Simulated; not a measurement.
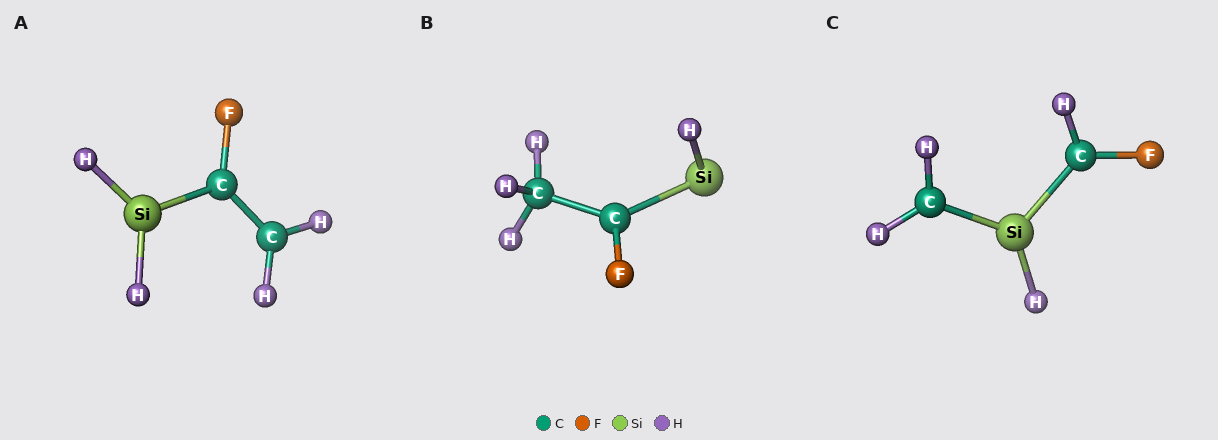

3 stationary structures of one formula. State: charge +1, singlet. Geometries: PBE0-D4/def2-TZVP. Electronic energies: RHF-CCSD(T) (frozen core)/def2-TZVPP, without zero-point energy. No frequency run is at hand to confirm each as a minimum. Each is one conformer, not always the lowest.

Which structure is the most stable?

A is lowest (Cs); B lies 80.9 kJ/mol above it (C1), C lies 107.1 kJ/mol above it (Cs).

Cost: 3 timed runs behind this (CCSD(T)/def2-TZVPP; inputs of 8 atoms) took 59 to 61 s of wall time each, on 2 threads of various Arm Neoverse and Intel Xeon processors. The hosts were shared, and the program was a development build.
